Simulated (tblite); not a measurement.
# C3H5BrOSi: geometry relaxation (part 1 of 2)

- system: C3H5BrOSi, SMILES O[Si@H]1CC=C1Br
- method: GFN2-xTB geometry optimisation, gas phase (tblite 0.8.0)

It belongs to a series of runs on one base structure; here: ring closed by a new C-Si bond.

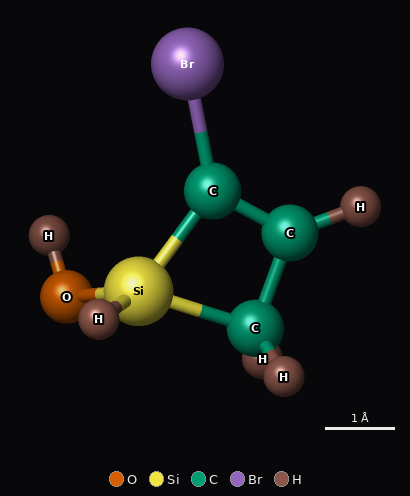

**Figure 1.** The structure as given in the input (ball-and-stick view, seen on its broad side).

**Summary**

- outcome: converged
- total energy: −512.5486 eV
- hardware: 1 CPU thread, shared host
- wall time: 0.63 s
- peak memory: 0.18 GiB

**Input**
```
{"job": {"kind": "relax", "xc": "GFN2-xTB", "basis": "xTB"}, "charge": 0, "multiplicity": 1}
O      2.246700     0.015000     0.266600
Si     0.802400    -0.120000    -0.656200
C     -0.473800    -1.126300     0.182300
C     -1.306600     0.075400     0.436100
C     -0.525300     0.988000    -0.093200
Br    -0.754600     2.887200    -0.254800
H      2.377800     0.928300     0.613600
H      0.982900    -0.285000    -2.079000
H     -0.105300    -1.637100     1.105400
H     -0.951700    -1.876100    -0.495300
H     -2.287100     0.153500     0.948400
```

The first line tells a small driver script what to run in tblite; the rest is the geometry in Å.

Run as:
```bash
OMP_NUM_THREADS=1 python <driver script> task.json out
```

**Output**
```
step      E/eV     max force
  0    -512.00671    4.264
  1    -512.32899    1.640
  2    -512.36615    0.639
  3    -512.38684    0.425
  4    -512.42928    0.587
  5    -512.45249    0.518
  6    -512.46647    0.313
  7    -512.47236    0.264
  8    -512.48004    0.284
  9    -512.48856    0.325
 10    -512.49559    0.233
 11    -512.49972    0.162
 12    -512.50208    0.155
 13    -512.50381    0.149
 14    -512.50538    0.130
 15    -512.50670    0.096
 16    -512.50782    0.102
 17    -512.50878    0.111
 18    -512.50966    0.102
 19    -512.51057    0.084
 20    -512.51151    0.083
 21    -512.51238    0.075
 22    -512.51320    0.074
 23    -512.51417    0.095
 24    -512.51580    0.129
 25    -512.51825    0.215
 26    -512.52140    0.265
 27    -512.52386    0.342
 28    -512.52327    0.394
 29    -512.52736    0.150
 30    -512.52838    0.131
 31    -512.53069    0.173
 32    -512.53225    0.112
 33    -512.53366    0.143
 34    -512.53489    0.192
 35    -512.53578    0.101
 36    -512.53722    0.083
 37    -512.53876    0.084
 38    -512.53953    0.074
 39    -512.54026    0.073
 40    -512.54092    0.072
 41    -512.54166    0.056
 42    -512.54228    0.072
 43    -512.54294    0.100
 44    -512.54378    0.133
 45    -512.54478    0.135
 46    -512.54560    0.094
 47    -512.54606    0.067
 48    -512.54631    0.050
 49    -512.54659    0.043
 50    -512.54703    0.053
 51    -512.54752    0.062
 52    -512.54767    0.148
 53    -512.54803    0.039
 54    -512.54813    0.022
 55    -512.54819    0.017
 56    -512.54823    0.019
 57    -512.54828    0.016
 58    -512.54832    0.018
 59    -512.54837    0.019
 60    -512.54841    0.018
 61    -512.54846    0.016
 62    -512.54851    0.016
 63    -512.54854    0.016
 64    -512.54855    0.013
 65    -512.54857    0.014
 66    -512.54859    0.015
 67    -512.54861    0.012
 68    -512.54862    0.007
```

**Trajectory as extended XYZ (Å, eV, eV/Å), 43 of the 69 frames kept, from step=0 to step=68**
```
11
Properties=species:S:1:pos:R:3:forces:R:3 step=0 energy=-512.00671
O     2.2467    0.0150    0.2666   -1.6210   1.1320  -0.8400
Si    0.8024   -0.1200   -0.6562    4.2590   0.1870  -0.1020
C    -0.4738   -1.1263    0.1823   -0.9520  -3.1270   0.8650
C    -1.3066    0.0754    0.4361   -1.5030  -0.0950   0.8730
C    -0.5253    0.9880   -0.0932   -0.5700   2.5850  -0.1040
Br   -0.7546    2.8872   -0.2548   -0.2370   0.0920   0.1210
H     2.3778    0.9283    0.6136    0.0450  -1.1680  -0.3810
H     0.9829   -0.2850   -2.0790    0.2160   0.0310  -0.1680
H    -0.1053   -1.6371    1.1054   -0.6070   0.1580  -0.6190
H    -0.9517   -1.8761   -0.4953    0.0980   0.3400   0.8370
H    -2.2871    0.1535    0.9484    0.8730  -0.1360  -0.4820
11
Properties=species:S:1:pos:R:3:forces:R:3 step=2 energy=-512.36615
O     2.2147    0.0372    0.2470    0.0230   0.1190  -0.1970
Si    0.8729   -0.1164   -0.6492   -0.3820  -0.0290   0.0480
C    -0.4885   -1.1712    0.1955    0.2030   0.2700  -0.1090
C    -1.3121    0.0817    0.4399   -0.2060  -0.3470   0.1900
C    -0.5416    1.0189   -0.0902    0.4740   0.2890  -0.3160
Br   -0.7625    2.8948   -0.2515   -0.3000   0.3120   0.1220
H     2.3810    0.9063    0.6072    0.2260  -0.0030   0.0700
H     0.9907   -0.2842   -2.0853    0.2900   0.0570  -0.0360
H    -0.1197   -1.6394    1.0978   -0.3590  -0.3080   0.1690
H    -0.9543   -1.8756   -0.4785   -0.2840  -0.2820   0.2560
H    -2.2751    0.1505    0.9413    0.3160  -0.0770  -0.1990
11
Properties=species:S:1:pos:R:3:forces:R:3 step=3 energy=-512.38684
O     2.2124    0.0406    0.2420    0.1230   0.0590  -0.1380
Si    0.8705   -0.1165   -0.6460   -0.2860  -0.0140  -0.2100
C    -0.4860   -1.1674    0.1942    0.0910  -0.0840  -0.0210
C    -1.3099    0.0794    0.4398   -0.0430  -0.0540   0.0520
C    -0.5376    1.0209   -0.0931    0.2160   0.2150  -0.1690
Br   -0.7680    2.9010   -0.2493   -0.2780   0.2150   0.1220
H     2.3849    0.9047    0.6079    0.2220   0.0480   0.0830
H     0.9960   -0.2833   -2.0870    0.2660   0.0590   0.0650
H    -0.1263   -1.6450    1.1006   -0.3580  -0.2180   0.0700
H    -0.9595   -1.8808   -0.4736   -0.1980  -0.1520   0.3030
H    -2.2710    0.1491    0.9385    0.2440  -0.0750  -0.1570
11
Properties=species:S:1:pos:R:3:forces:R:3 step=5 energy=-512.45249
O     2.2093    0.0597    0.2107    0.2990  -0.0240  -0.0140
Si    0.8580   -0.1166   -0.6511    0.1890   0.0150  -0.4350
C    -0.4786   -1.1714    0.1932   -0.2510  -0.4210   0.1690
C    -1.2881    0.0813    0.4319    0.1320   0.2850  -0.1500
C    -0.5247    1.0382   -0.1067   -0.2700   0.0870   0.0880
Br   -0.8090    2.9364   -0.2319   -0.1560  -0.2270   0.1100
H     2.4150    0.8991    0.6150    0.1030   0.0310   0.0240
H     1.0361   -0.2758   -2.0889    0.1690   0.0230   0.0960
H    -0.1774   -1.6791    1.1129   -0.1270   0.0870  -0.0490
H    -0.9912   -1.9079   -0.4314   -0.0280   0.1400   0.1320
H    -2.2440    0.1389    0.9202   -0.0600   0.0040   0.0300
11
Properties=species:S:1:pos:R:3:forces:R:3 step=6 energy=-512.46647
O     2.2143    0.0661    0.1995    0.2200  -0.0460  -0.0640
Si    0.8579   -0.1164   -0.6601    0.1640   0.0110  -0.1030
C    -0.4811   -1.1789    0.1961   -0.1460  -0.0790   0.0680
C    -1.2796    0.0855    0.4272   -0.0070   0.1340  -0.0660
C    -0.5243    1.0468   -0.1106   -0.1370  -0.0410   0.0320
Br   -0.8262    2.9433   -0.2236   -0.1290  -0.2680   0.0960
H     2.4272    0.8972    0.6177    0.0560   0.0080  -0.0010
H     1.0534   -0.2729   -2.0884    0.1590  -0.0010  -0.0340
H    -0.1969   -1.6890    1.1169   -0.0230   0.1240   0.0240
H    -1.0031   -1.9147   -0.4152   -0.0630   0.1150  -0.0080
H    -2.2360    0.1357    0.9146   -0.0930   0.0430   0.0560
11
Properties=species:S:1:pos:R:3:forces:R:3 step=8 energy=-512.48004
O     2.2313    0.0688    0.1862    0.0650   0.0020  -0.1230
Si    0.8648   -0.1161   -0.6687    0.0070  -0.0240   0.2380
C    -0.4892   -1.1830    0.2003    0.0610   0.2680  -0.0730
C    -1.2780    0.0914    0.4227   -0.1670  -0.1590   0.0780
C    -0.5272    1.0507   -0.1145    0.1220  -0.1470  -0.0750
Br   -0.8482    2.9331   -0.2111   -0.1190  -0.1010   0.0600
H     2.4400    0.8954    0.6192    0.0190  -0.0650  -0.0360
H     1.0774   -0.2709   -2.0916    0.1400  -0.0120  -0.0800
H    -0.2131   -1.6892    1.1230    0.0280   0.1110   0.0750
H    -1.0176   -1.9141   -0.4046   -0.0920   0.0450  -0.0970
H    -2.2347    0.1365    0.9133   -0.0640   0.0810   0.0340
11
Properties=species:S:1:pos:R:3:forces:R:3 step=10 energy=-512.49559
O     2.2615    0.0711    0.1618   -0.0770   0.0300  -0.1420
Si    0.8770   -0.1177   -0.6699   -0.0910  -0.0730   0.1870
C    -0.4986   -1.1777    0.2029    0.1270   0.1370  -0.0870
C    -1.2856    0.0931    0.4199   -0.0940  -0.1950   0.0850
C    -0.5282    1.0432   -0.1213    0.1200  -0.1240  -0.0330
Br   -0.8845    2.9091   -0.1909   -0.0820   0.1350  -0.0010
H     2.4572    0.8887    0.6183    0.0110  -0.0960  -0.0320
H     1.1176   -0.2692   -2.0975    0.0640  -0.0100   0.1000
H    -0.2303   -1.6772    1.1334    0.0380   0.0820   0.0100
H    -1.0399   -1.9052   -0.3983    0.0060   0.0300  -0.0750
H    -2.2407    0.1445    0.9155   -0.0220   0.0840  -0.0110
11
Properties=species:S:1:pos:R:3:forces:R:3 step=11 energy=-512.49972
O     2.2690    0.0719    0.1521   -0.0550   0.0240  -0.1090
Si    0.8794   -0.1197   -0.6670   -0.0850  -0.0660   0.0520
C    -0.4993   -1.1747    0.2022    0.0640  -0.0190  -0.0340
C    -1.2892    0.0907    0.4203   -0.0080  -0.0730   0.0290
C    -0.5274    1.0376   -0.1230    0.0060  -0.0320   0.0270
Br   -0.8963    2.9043   -0.1853   -0.0550   0.1230  -0.0150
H     2.4621    0.8848    0.6173    0.0150  -0.0840  -0.0180
H     1.1301   -0.2691   -2.0965    0.0320  -0.0140   0.1580
H    -0.2337   -1.6710    1.1361    0.0390   0.0540  -0.0180
H    -1.0454   -1.9010   -0.3986    0.0550   0.0250  -0.0500
H    -2.2437    0.1489    0.9164   -0.0100   0.0600  -0.0220
11
Properties=species:S:1:pos:R:3:forces:R:3 step=13 energy=-512.50381
O     2.2714    0.0733    0.1393    0.0270  -0.0120  -0.0540
Si    0.8769   -0.1242   -0.6625   -0.0320   0.0160  -0.0600
C    -0.4972   -1.1742    0.2004   -0.0600  -0.0960   0.0440
C    -1.2917    0.0865    0.4216    0.0400   0.0850  -0.0280
C    -0.5278    1.0330   -0.1221   -0.0970   0.0930   0.0640
Br   -0.9072    2.9067   -0.1823   -0.0200   0.0070  -0.0150
H     2.4662    0.8777    0.6159    0.0170  -0.0450   0.0120
H     1.1403   -0.2701   -2.0873    0.0130  -0.0330   0.1020
H    -0.2334   -1.6640    1.1370    0.0440  -0.0110  -0.0110
H    -1.0458   -1.8970   -0.4019    0.0730  -0.0130  -0.0330
H    -2.2464    0.1550    0.9158   -0.0040   0.0090  -0.0200
11
Properties=species:S:1:pos:R:3:forces:R:3 step=15 energy=-512.50670
O     2.2752    0.0744    0.1231    0.0530  -0.0090  -0.0170
Si    0.8718   -0.1260   -0.6604   -0.0040   0.0950   0.0110
C    -0.4988   -1.1768    0.2013   -0.0560   0.0390   0.0370
C    -1.2924    0.0867    0.4218   -0.0250   0.0600  -0.0040
C    -0.5318    1.0363   -0.1189   -0.0190   0.0700   0.0160
Br   -0.9197    2.9103   -0.1800   -0.0080  -0.0350  -0.0110
H     2.4721    0.8682    0.6159    0.0070  -0.0450   0.0210
H     1.1518   -0.2732   -2.0746    0.0030  -0.0530  -0.0410
H    -0.2320   -1.6609    1.1384    0.0290  -0.0540   0.0080
H    -1.0431   -1.8966   -0.4057    0.0430  -0.0470  -0.0170
H    -2.2477    0.1602    0.9132   -0.0230  -0.0210  -0.0020
11
Properties=species:S:1:pos:R:3:forces:R:3 step=16 energy=-512.50782
O     2.2789    0.0747    0.1151    0.0340  -0.0080  -0.0190
Si    0.8697   -0.1244   -0.6595    0.0060   0.0930   0.0410
C    -0.5011   -1.1770    0.2027   -0.0090   0.0930   0.0100
C    -1.2934    0.0884    0.4217   -0.0540   0.0110   0.0160
C    -0.5341    1.0397   -0.1173    0.0260   0.0230  -0.0050
Br   -0.9261    2.9106   -0.1788   -0.0080  -0.0110  -0.0120
H     2.4752    0.8628    0.6165    0.0090  -0.0390   0.0320
H     1.1578   -0.2759   -2.0702   -0.0080  -0.0540  -0.0730
H    -0.2312   -1.6608    1.1393    0.0090  -0.0500   0.0000
H    -1.0413   -1.8974   -0.4076    0.0320  -0.0360   0.0040
H    -2.2490    0.1621    0.9120   -0.0370  -0.0220   0.0050
11
Properties=species:S:1:pos:R:3:forces:R:3 step=18 energy=-512.50966
O     2.2863    0.0743    0.1022    0.0040   0.0110  -0.0180
Si    0.8672   -0.1171   -0.6572    0.0220   0.0210   0.0030
C    -0.5048   -1.1736    0.2055    0.0710   0.0670  -0.0290
C    -1.2975    0.0922    0.4221   -0.0410  -0.0440   0.0230
C    -0.5375    1.0453   -0.1139    0.0260  -0.0450  -0.0010
Br   -0.9358    2.9108   -0.1783   -0.0120   0.0440  -0.0140
H     2.4803    0.8522    0.6196    0.0220  -0.0320   0.0510
H     1.1651   -0.2833   -2.0662   -0.0380  -0.0360  -0.0380
H    -0.2287   -1.6625    1.1397   -0.0320  -0.0010  -0.0310
H    -1.0352   -1.8995   -0.4102    0.0250   0.0270   0.0480
H    -2.2539    0.1639    0.9107   -0.0460  -0.0120   0.0060
11
Properties=species:S:1:pos:R:3:forces:R:3 step=19 energy=-512.51057
O     2.2897    0.0742    0.0961    0.0040   0.0290  -0.0100
Si    0.8666   -0.1124   -0.6562    0.0240  -0.0220  -0.0390
C    -0.5049   -1.1703    0.2063    0.0780   0.0100  -0.0290
C    -1.3006    0.0935    0.4229   -0.0070  -0.0390   0.0110
C    -0.5389    1.0471   -0.1117   -0.0090  -0.0450   0.0130
Br   -0.9397    2.9120   -0.1790   -0.0120   0.0470  -0.0120
H     2.4829    0.8462    0.6226    0.0270  -0.0340   0.0560
H     1.1664   -0.2883   -2.0655   -0.0510  -0.0210  -0.0040
H    -0.2276   -1.6636    1.1387   -0.0390   0.0290  -0.0350
H    -1.0306   -1.8999   -0.4105    0.0190   0.0570   0.0520
H    -2.2578    0.1642    0.9104   -0.0340  -0.0110  -0.0020
11
Properties=species:S:1:pos:R:3:forces:R:3 step=21 energy=-512.51238
O     2.2968    0.0762    0.0827    0.0080   0.0490  -0.0100
Si    0.8666   -0.1042   -0.6560    0.0130  -0.0460  -0.0580
C    -0.5011   -1.1635    0.2066    0.0160  -0.0680   0.0060
C    -1.3064    0.0940    0.4248    0.0530   0.0050  -0.0180
C    -0.5428    1.0492   -0.1068   -0.0510   0.0060   0.0130
Br   -0.9487    2.9171   -0.1811   -0.0030  -0.0060  -0.0050
H     2.4900    0.8316    0.6324    0.0260  -0.0340   0.0620
H     1.1663   -0.2996   -2.0642   -0.0620   0.0010   0.0220
H    -0.2275   -1.6644    1.1353   -0.0100   0.0570   0.0110
H    -1.0207   -1.8978   -0.4086   -0.0120   0.0590   0.0010
H    -2.2670    0.1639    0.9090    0.0210  -0.0250  -0.0260
11
Properties=species:S:1:pos:R:3:forces:R:3 step=23 energy=-512.51417
O     2.3049    0.0827    0.0653    0.0070   0.0640  -0.0140
Si    0.8670   -0.0994   -0.6581   -0.0190   0.0120   0.0300
C    -0.4960   -1.1597    0.2070   -0.0490  -0.0120   0.0310
C    -1.3089    0.0935    0.4258    0.0360   0.0230  -0.0180
C    -0.5481    1.0519   -0.1027    0.0220   0.0340  -0.0380
Br   -0.9612    2.9220   -0.1820    0.0040  -0.0600   0.0020
H     2.5007    0.8137    0.6470    0.0010  -0.0530   0.0480
H     1.1649   -0.3103   -2.0618   -0.0540   0.0080  -0.0180
H    -0.2300   -1.6613    1.1347    0.0410   0.0320   0.0800
H    -1.0144   -1.8924   -0.4061   -0.0480  -0.0050  -0.0700
H    -2.2733    0.1619    0.9050    0.0590  -0.0430  -0.0320
11
Properties=species:S:1:pos:R:3:forces:R:3 step=24 energy=-512.51580
O     2.3123    0.0909    0.0490    0.0000   0.0790  -0.0160
Si    0.8671   -0.0954   -0.6596   -0.0320   0.0540   0.1030
C    -0.4927   -1.1572    0.2083   -0.0710   0.0530   0.0330
C    -1.3096    0.0937    0.4260    0.0020   0.0190  -0.0110
C    -0.5524    1.0551   -0.1003    0.0970   0.0300  -0.0800
Br   -0.9727    2.9246   -0.1825    0.0060  -0.0780   0.0040
H     2.5108    0.7960    0.6620   -0.0270  -0.0770   0.0250
H     1.1620   -0.3194   -2.0601   -0.0440   0.0130  -0.0450
H    -0.2316   -1.6571    1.1368    0.0650   0.0050   0.1080
H    -1.0108   -1.8871   -0.4056   -0.0630  -0.0530  -0.0950
H    -2.2770    0.1586    0.9001    0.0670  -0.0460  -0.0250
11
Properties=species:S:1:pos:R:3:forces:R:3 step=26 energy=-512.52140
O     2.3305    0.1236    0.0069   -0.0200   0.0760  -0.0390
Si    0.8678   -0.0830   -0.6608   -0.0340   0.1030   0.2030
C    -0.4849   -1.1512    0.2139   -0.0450   0.1750   0.0020
C    -1.3078    0.0954    0.4246   -0.0880  -0.0100   0.0020
C    -0.5604    1.0648   -0.0980    0.2280  -0.0220  -0.1330
Br   -0.9995    2.9277   -0.1865   -0.0010  -0.0580   0.0020
H     2.5357    0.7390    0.7096   -0.0970  -0.1110  -0.0370
H     1.1401   -0.3439   -2.0583    0.0010   0.0420  -0.0460
H    -0.2307   -1.6414    1.1484    0.0630  -0.0620   0.0730
H    -1.0034   -1.8714   -0.4099   -0.0380  -0.1300  -0.0430
H    -2.2819    0.1432    0.8840    0.0310  -0.0040   0.0160
11
Properties=species:S:1:pos:R:3:forces:R:3 step=28 energy=-512.52327
O     2.3371    0.1510   -0.0146   -0.0320  -0.1930  -0.3420
Si    0.8673   -0.0726   -0.6503    0.0460  -0.0970  -0.1320
C    -0.4880   -1.1457    0.2196    0.0930  -0.0710  -0.0330
C    -1.3059    0.1009    0.4200    0.0120  -0.0060  -0.0420
C    -0.5530    1.0690   -0.1051   -0.0860  -0.0510   0.0610
Br   -1.0108    2.9216   -0.1891    0.0090   0.0450  -0.0230
H     2.5393    0.6984    0.7309    0.0080   0.1630   0.3150
H     1.1236   -0.3506   -2.0560    0.0030   0.0840   0.1090
H    -0.2227   -1.6331    1.1615   -0.0750   0.0020  -0.1530
H    -1.0029   -1.8700   -0.4182    0.0980   0.0310   0.1960
H    -2.2787    0.1338    0.8754   -0.0770   0.0920   0.0440
11
Properties=species:S:1:pos:R:3:forces:R:3 step=29 energy=-512.52736
O     2.3437    0.1528   -0.0285    0.0180   0.0840   0.0230
Si    0.8671   -0.0694   -0.6521    0.0430  -0.0520  -0.0520
C    -0.4850   -1.1428    0.2197    0.0380  -0.0250  -0.0130
C    -1.3091    0.1007    0.4209   -0.0040   0.0040  -0.0340
C    -0.5577    1.0711   -0.1011   -0.0240  -0.0300   0.0130
Br   -1.0210    2.9257   -0.1889    0.0190  -0.0040  -0.0160
H     2.5467    0.6874    0.7386   -0.0890  -0.1080  -0.0550
H     1.1278   -0.3577   -2.0525   -0.0020   0.0850   0.0650
H    -0.2251   -1.6325    1.1593   -0.0290  -0.0080  -0.0800
H    -0.9973   -1.8676   -0.4151    0.0570  -0.0130   0.1220
H    -2.2847    0.1351    0.8737   -0.0250   0.0670   0.0280
11
Properties=species:S:1:pos:R:3:forces:R:3 step=31 energy=-512.53069
O     2.3505    0.1653   -0.0479    0.0350   0.1090   0.1070
Si    0.8683   -0.0667   -0.6512   -0.0100   0.0020   0.0020
C    -0.4811   -1.1388    0.2203   -0.0240  -0.0150   0.0220
C    -1.3125    0.1017    0.4185    0.0050   0.0030  -0.0030
C    -0.5593    1.0727   -0.0997   -0.0340   0.0160  -0.0050
Br   -1.0318    2.9284   -0.1904    0.0360  -0.0460  -0.0140
H     2.5472    0.6614    0.7474   -0.0760  -0.1250  -0.0930
H     1.1296   -0.3585   -2.0447    0.0110   0.0620  -0.0510
H    -0.2270   -1.6328    1.1559    0.0230   0.0020   0.0350
H    -0.9888   -1.8695   -0.4062    0.0030  -0.0470   0.0050
H    -2.2897    0.1395    0.8719    0.0310   0.0380  -0.0060
11
Properties=species:S:1:pos:R:3:forces:R:3 step=32 energy=-512.53225
O     2.3524    0.1747   -0.0555    0.0240   0.0400   0.0300
Si    0.8691   -0.0664   -0.6502   -0.0400   0.0200   0.0060
C    -0.4799   -1.1380    0.2211   -0.0300  -0.0160   0.0270
C    -1.3126    0.1023    0.4162    0.0030  -0.0120   0.0200
C    -0.5588    1.0732   -0.1010   -0.0370   0.0190  -0.0050
Br   -1.0338    2.9275   -0.1918    0.0360  -0.0350  -0.0170
H     2.5439    0.6471    0.7522   -0.0370  -0.0570   0.0090
H     1.1274   -0.3549   -2.0423    0.0230   0.0480  -0.0980
H    -0.2270   -1.6325    1.1559    0.0360   0.0100   0.0730
H    -0.9860   -1.8720   -0.4014   -0.0110  -0.0490  -0.0310
H    -2.2893    0.1416    0.8708    0.0320   0.0320  -0.0140
11
Properties=species:S:1:pos:R:3:forces:R:3 step=34 energy=-512.53489
O     2.3552    0.2030   -0.0689   -0.0370  -0.0950  -0.1350
Si    0.8704   -0.0643   -0.6486   -0.0380   0.0220  -0.0550
C    -0.4770   -1.1381    0.2251    0.0150  -0.0200   0.0100
C    -1.3096    0.1032    0.4111   -0.0130  -0.0450   0.0560
C    -0.5577    1.0744   -0.1067   -0.0150  -0.0330   0.0080
Br   -1.0312    2.9218   -0.1990    0.0110   0.0510  -0.0240
H     2.5330    0.6086    0.7724    0.0280   0.0490   0.1830
H     1.1107   -0.3434   -2.0460    0.0510   0.0400  -0.0880
H    -0.2225   -1.6277    1.1627    0.0220   0.0240   0.0620
H    -0.9814   -1.8776   -0.3938    0.0050  -0.0270  -0.0200
H    -2.2845    0.1428    0.8659   -0.0300   0.0330   0.0030
```

Hardware used: one thread of Arm Neoverse N1. The machine was shared with other jobs.
